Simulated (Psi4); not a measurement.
Single-point calculation, with input and output: CHClFNSi (charge −1)

CHClFNSi, charge −1, multiplicity 2, computed with wB97X-D/def2-SVPD, UKS (Psi4 1.11).

The geometry was optimised with wB97X-D/def2-SVPD.

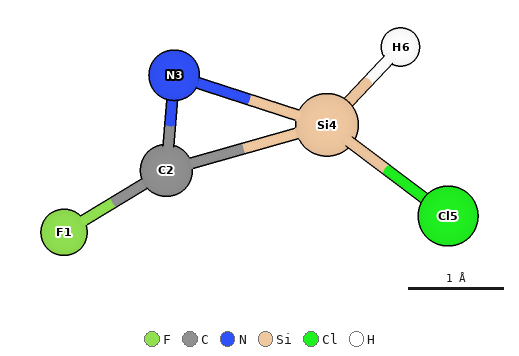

Figure 1. The structure as given in the input (ball-and-stick view, seen at a tilt; atoms are numbered from 1 in the order of the input).

Input file (job.dat)
```
memory 1600 mb

molecule {
  -1 2
  F      0.160132    -2.288121    -0.643277
  C      0.221098    -1.051556    -0.209098
  N      1.248164    -0.401548     0.166428
  Si    -0.236081     0.593856     0.249653
  Cl    -0.529564     2.079887    -1.129494
  H     -0.816349     0.994033     1.539062
  symmetry c1
}

set {
  reference uks
}

energy('wb97x-d/def2-SVPD')
```

Launch command:
```bash
psi4 -i job.dat -o job.out -n 1
```

The program's output
```
Psi4 1.11 release

   => Loading Basis Set <=

    Name: DEF2-SVPD
    Role: ORBITAL
    Keyword: BASIS

   => WB97X-D: Empirical Dispersion <=

    Chai and Head-Gordon Dispersion Correction

        s6 =       1.000000

         ---------------------------------------------------------
                                   SCF
                              UKS Reference
                        1 Threads,   1525 MiB Core
         ---------------------------------------------------------

  ==> Geometry <==

    Molecular point group: c1
    Full point group: C1

    Geometry (in Angstrom), charge = -1, multiplicity = 2:

       Center              X                  Y                   Z               Mass
    ------------   -----------------  -----------------  -----------------  -----------------
         F            0.185575899075    -2.550936787451    -0.245302090811    18.998403162730
         C            0.246541899075    -1.314371787451     0.188876909189    12.000000000000
         N            1.273607899075    -0.664363787451     0.564402909189    14.003074004430
         SI          -0.210637100925     0.331040212549     0.647627909189    27.976926534650
         CL          -0.504120100925     1.817071212549    -0.731519090811    34.968852682000
         H           -0.790905100925     0.731217212549     1.937036909189     1.007825032230

  Running in c1 symmetry.

  Rotational constants: A =      0.30619  B =      0.05504  C =      0.05138 [cm^-1]
  Rotational constants: A =   9179.27457  B =   1650.02032  C =   1540.34375 [MHz]
  Nuclear repulsion =  256.144797034715111

  Charge       = -1
  Multiplicity = 2
  Electrons    = 55
  Nalpha       = 28
  Nbeta        = 27

  ==> Algorithm <==

  SCF Algorithm Type is DF.
  DIIS enabled.
  MOM disabled.
  Fractional occupation disabled.
  Guess Type is SAD.
  Energy threshold   = 1.00e-06
  Density threshold  = 1.00e-06
  Integral threshold = 1.00e-12

  ==> Primary Basis <==

  Basis Set: DEF2-SVPD
    Blend: DEF2-SVPD
    Number of shells: 50
    Number of basis functions: 122
    Number of Cartesian functions: 132
    Spherical Harmonics?: true
    Max angular momentum: 2

  ==> DFT Potential <==

   => LibXC <=

    Version 7.1.2

   => Composite Functional: WB97X-D <=

    wB97X-D Hyb-GGA Exchange-Correlation Functional

    Deriv               =              1
    GGA                 =           TRUE
    Meta                =          FALSE

    Exchange Hybrid     =           TRUE
    MP2 Hybrid          =          FALSE

   => Exchange-Correlation Functionals <=

    1.0000   wB97X-D range-separated functional

   => Exact (HF) Exchange <=

    0.7780            HF,LR [omega = 0.2000]
    0.2220               HF

   => LibXC Density Thresholds  <==

    XC_HYB_GGA_XC_WB97X_D:  1.00E-14

   => Molecular Quadrature <=

    Radial Scheme          =       TREUTLER
    Pruning Scheme         =           NONE
    Nuclear Scheme         =       TREUTLER

    Blocking Scheme        =         OCTREE
    BS radius alpha        =              1
    Pruning alpha          =              1
    Radial Points          =             75
    Spherical Points       =            302
    Total Points           =         130732
    Total Blocks           =           1069
    Max Points             =            255
    Max Functions          =            120
    Weights Tolerance      =       1.00E-15

   => Loading Basis Set <=

    Name: (DEF2-SVPD AUX)
    Role: JKFIT
    Keyword: DF_BASIS_SCF

  ==> Integral Setup <==

  DFHelper Memory: AOs need 0.169 GiB; user supplied 0.733 GiB.
  SCF_SUBTYPE=INCORE selected. In-core MEM_DF algorithm will be used.
  Using in-core AOs.

  ==> MemDFJK: Density-Fitted J/K Matrices <==

    J tasked:                   Yes
    K tasked:                   Yes
    wK tasked:                  Yes
    Omega:                2.000E-01
    Memory [MiB]:               750
    Algorithm:                 Core
    Schwarz Cutoff:           1E-12
    Mask sparsity (%):       1.9753
    Fitting Condition:        1E-10

   => Auxiliary Basis Set <=

  Basis Set: (DEF2-SVPD AUX)
    Blend: DEF2-UNIVERSAL-JKFIT
    Number of shells: 157
    Number of basis functions: 503
    Number of Cartesian functions: 605
    Spherical Harmonics?: true
    Max angular momentum: 4

  Cached 100.0% of DFT collocation blocks in 0.385 [GiB].

  Minimum eigenvalue in the overlap matrix is 5.4490141230E-04.
  Reciprocal condition number of the overlap matrix is 6.7912110075E-05.
    Using symmetric orthogonalization.

  ==> Pre-Iterations <==

  SCF Guess: Superposition of Atomic Densities via on-the-fly atomic UHF (no occupation information).

   -------------------------
    Irrep   Nso     Nmo
   -------------------------
     A        122     122
   -------------------------
    Total     122     122
   -------------------------

  ==> Iterations <==

                           Total Energy        Delta E     RMS |[F,P]|

   @DF-UKS iter SAD:  -942.28754749339623   -9.42288e+02   0.00000e+00
   @DF-UKS iter   1:  -942.17980808657649    1.07739e-01   6.43648e-03 ADIIS/DIIS
   @DF-UKS iter   2:  -941.27936680541654    9.00441e-01   1.15542e-02 ADIIS/DIIS
   @DF-UKS iter   3:  -942.49464536095229   -1.21528e+00   1.28899e-03 ADIIS/DIIS
   @DF-UKS iter   4:  -942.51089879878430   -1.62534e-02   6.08969e-04 ADIIS/DIIS
   @DF-UKS iter   5:  -942.51340171616926   -2.50292e-03   2.14458e-04 ADIIS/DIIS
   @DF-UKS iter   6:  -942.51401600260726   -6.14286e-04   1.18258e-04 ADIIS/DIIS
   @DF-UKS iter   7:  -942.51445316973422   -4.37167e-04   7.50898e-05 DIIS
   @DF-UKS iter   8:  -942.51491292173364   -4.59752e-04   6.34700e-05 DIIS
   @DF-UKS iter   9:  -942.51542268969195   -5.09768e-04   6.14105e-05 DIIS
   @DF-UKS iter  10:  -942.51578106667455   -3.58377e-04   6.08884e-05 DIIS
   @DF-UKS iter  11:  -942.51667204234718   -8.90976e-04   6.58124e-05 DIIS
   @DF-UKS iter  12:  -942.51710703854144   -4.34996e-04   6.35416e-05 DIIS
   @DF-UKS iter  13:  -942.51855744408113   -1.45041e-03   6.53043e-05 DIIS
   @DF-UKS iter  14:  -942.51898023802153   -4.22794e-04   5.99724e-05 DIIS
   @DF-UKS iter  15:  -942.52004006838729   -1.05983e-03   5.77726e-05 DIIS
   @DF-UKS iter  16:  -942.52085902777515   -8.18959e-04   5.71605e-05 DIIS
   @DF-UKS iter  17:  -942.52153026199517   -6.71234e-04   5.61403e-05 DIIS
   @DF-UKS iter  18:  -942.52308218167286   -1.55192e-03   9.33988e-05 DIIS
   @DF-UKS iter  19:  -942.52336555000318   -2.83368e-04   8.13409e-05 DIIS
   @DF-UKS iter  20:  -942.52293346722865    4.32083e-04   2.56727e-04 ADIIS/DIIS
   @DF-UKS iter  21:  -942.52321698642231   -2.83519e-04   2.07694e-04 ADIIS/DIIS
   @DF-UKS iter  22:  -942.52348830279061   -2.71316e-04   1.47177e-04 ADIIS/DIIS
   @DF-UKS iter  23:  -942.52369084334964   -2.02541e-04   9.12427e-05 DIIS
   @DF-UKS iter  24:  -942.52381291780989   -1.22074e-04   1.03790e-05 DIIS
   @DF-UKS iter  25:  -942.52380493146711    7.98634e-06   4.69976e-05 DIIS
   @DF-UKS iter  26:  -942.52383723219509   -3.23007e-05   7.06358e-06 DIIS
   @DF-UKS iter  27:  -942.52384096969695   -3.73750e-06   4.65485e-06 DIIS
   @DF-UKS iter  28:  -942.52384260034751   -1.63065e-06   1.85112e-06 DIIS
   @DF-UKS iter  29:  -942.52384329234712   -6.92000e-07   1.12679e-06 DIIS
   @DF-UKS iter  30:  -942.52384359339965   -3.01053e-07   4.50632e-07 DIIS
  Energy and wave function converged.

  ==> Post-Iterations <==

   Electrons on quadrature grid:
      Nalpha   =   28.0000005168 ; deviation = 5.168e-07
      Nbeta    =   27.0000030944 ; deviation = 3.094e-06
      Ntotal   =   55.0000036112 ; deviation = 3.611e-06

   @Spin Contamination Metric:   8.395388306E-03
   @S^2 Expected:                7.500000000E-01
   @S^2 Observed:                7.583953883E-01
   @S   Expected:                5.000000000E-01
   @S   Observed:                5.000000000E-01

    Orbital Energies [Eh]
    ---------------------

    Alpha Occupied:

       1A   -101.522484     2A    -66.127428     3A    -24.683546
       4A    -14.259154     5A    -10.218212     6A     -9.427589
       7A     -7.178859     8A     -7.173468     9A     -7.173353
      10A     -5.250808    11A     -3.601892    12A     -3.598299
      13A     -3.597923    14A     -1.171570    15A     -0.850465
      16A     -0.763938    17A     -0.538066    18A     -0.460980
      19A     -0.418332    20A     -0.393984    21A     -0.351170
      22A     -0.314718    23A     -0.288436    24A     -0.267053
      25A     -0.242409    26A     -0.229467    27A     -0.157390
      28A      0.036838

    Alpha Virtual:

      29A      0.208260    30A      0.227524    31A      0.239486
      32A      0.243902    33A      0.261894    34A      0.266707
      35A      0.270034    36A      0.289015    37A      0.326012
      38A      0.337305    39A      0.350071    40A      0.355970
      41A      0.371733    42A      0.383438    43A      0.402622
      44A      0.415259    45A      0.418415    46A      0.441458
      47A      0.461913    48A      0.482490    49A      0.488110
      50A      0.497702    51A      0.506068    52A      0.524685
      53A      0.527410    54A      0.556944    55A      0.571455
      56A      0.590124    57A      0.593159    58A      0.610374
      59A      0.627769    60A      0.645460    61A      0.651909
      62A      0.695017    63A      0.713213    64A      0.734509
      65A      0.748253    66A      0.755020    67A      0.784748
      68A      0.801212    69A      0.853934    70A      0.865755
      71A      0.899838    72A      0.929771    73A      0.935057
      74A      0.948830    75A      0.955690    76A      0.999867
      77A      1.010657    78A      1.018240    79A      1.036331
      80A      1.051933    81A      1.097388    82A      1.100899
      83A      1.128710    84A      1.180382    85A      1.210480
      86A      1.226665    87A      1.228838    88A      1.241528
      89A      1.255981    90A      1.285661    91A      1.359614
      92A      1.392098    93A      1.401649    94A      1.436391
      95A      1.441560    96A      1.477947    97A      1.521792
      98A      1.617919    99A      1.742349   100A      1.805172
     101A      1.838558   102A      1.902459   103A      2.020170
     104A      2.057368   105A      2.077287   106A      2.101347
     107A      2.186663   108A      2.264443   109A      2.470623
     110A      2.507644   111A      2.567602   112A      2.624899
     113A      2.695348   114A      2.856595   115A      2.991687
     116A      3.139548   117A      3.452452   118A      3.584358
     119A      3.594351   120A      3.709846   121A      3.830718
     122A      4.281499

    Beta Occupied:

       1A   -101.522306     2A    -66.126099     3A    -24.682179
       4A    -14.257204     5A    -10.215214     6A     -9.427377
       7A     -7.178928     8A     -7.173231     9A     -7.172581
      10A     -5.249426    11A     -3.600959    12A     -3.597040
      13A     -3.594041    14A     -1.167939    15A     -0.845887
      16A     -0.761975    17A     -0.533285    18A     -0.452879
      19A     -0.414148    20A     -0.386092    21A     -0.344676
      22A     -0.310249    23A     -0.283914    24A     -0.261984
      25A     -0.237413    26A     -0.226454    27A     -0.144428

    Beta Virtual:

      28A      0.209653    29A      0.228039    30A      0.232926
      31A      0.243097    32A      0.247369    33A      0.265057
      34A      0.268453    35A      0.276876    36A      0.290621
      37A      0.325699    38A      0.336136    39A      0.351532
      40A      0.356465    41A      0.377355    42A      0.384312
      43A      0.401051    44A      0.417358    45A      0.418517
      46A      0.441483    47A      0.463911    48A      0.484587
      49A      0.488311    50A      0.502386    51A      0.508274
      52A      0.526435    53A      0.530549    54A      0.557199
      55A      0.569145    56A      0.589517    57A      0.595891
      58A      0.610240    59A      0.628213    60A      0.644858
      61A      0.651467    62A      0.693315    63A      0.713343
      64A      0.735457    65A      0.750944    66A      0.758437
      67A      0.788980    68A      0.804781    69A      0.857969
      70A      0.867991    71A      0.903634    72A      0.929422
      73A      0.938236    74A      0.948419    75A      0.956667
      76A      1.006116    77A      1.012317    78A      1.020825
      79A      1.038401    80A      1.061007    81A      1.100065
      82A      1.101598    83A      1.130609    84A      1.183077
      85A      1.211533    86A      1.227436    87A      1.230070
      88A      1.243723    89A      1.259002    90A      1.290961
      91A      1.360266    92A      1.393481    93A      1.403255
      94A      1.438107    95A      1.443268    96A      1.478853
      97A      1.522253    98A      1.619303    99A      1.743600
     100A      1.806593   101A      1.840492   102A      1.904850
     103A      2.026179   104A      2.060384   105A      2.080552
     106A      2.102146   107A      2.191067   108A      2.267700
     109A      2.473470   110A      2.516239   111A      2.569461
     112A      2.629378   113A      2.699483   114A      2.861511
     115A      2.996965   116A      3.143218   117A      3.455331
     118A      3.585374   119A      3.595352   120A      3.712794
     121A      3.833664   122A      4.284458

    Final Occupation by Irrep:
              A
    DOCC [    27 ]
    SOCC [     1 ]
    NA   [    28 ]
    NB   [    27 ]

  @DF-UKS Final Energy:  -942.52384359339965

   => Energetics <=

    Nuclear Repulsion Energy =            256.1447970347151113
    One-Electron Energy =               -1821.1383498828608936
    Two-Electron Energy =                 674.6627645290448072
    DFT Exchange-Correlation Energy =     -52.1916194787821937
    Empirical Dispersion Energy =          -0.0014357955164774
    VV10 Nonlocal Energy =                  0.0000000000000000
    Total Energy =                       -942.5238435933996470

  UHF NO Occupations:
  HONO-2 :   26  A 1.9990693
  HONO-1 :   27  A 1.9971024
  HONO-0 :   28  A 1.0000000
  LUNO+0 :   29  A 0.0028976
  LUNO+1 :   30  A 0.0009307
  LUNO+2 :   31  A 0.0001957
  LUNO+3 :   32  A 0.0000777

Computation Completed

Properties will be evaluated at   0.000000,   0.000000,   0.000000 [a0]

Properties computed using the SCF density matrix

 Multipole Moments:

 ------------------------------------------------------------------------------------
     Multipole            Electronic (a.u.)      Nuclear  (a.u.)        Total (a.u.)
 ------------------------------------------------------------------------------------

 L = 1.  Multiply by 2.5417464519 to convert [e a0] to [Debye]
 Dipole X            :          0.0185529           -0.4633163           -0.4447634
 Dipole Y            :         -1.3592206            1.4376705            0.0784499
 Dipole Z            :         -3.4540211            2.7294563           -0.7245647
 Magnitude           :                                                    0.8537933

 ------------------------------------------------------------------------------------

	total time  =         23 seconds =       0.38 minutes

    Psi4 run time: 0:00:22.32
```

Key numbers

```tsv
quantity	value
outcome	converged
total energy	−942.523844 hartree
dispersion energy	−0.001436 hartree
basis functions	122
⟨S²⟩	0.758
hardware	1 thread of AMD EPYC (Zen 5), 32 GiB of memory available, shared host
wall time	23 s
peak memory	0.78 GiB
```

Notes

Further notes kept with the run: unbound anion.
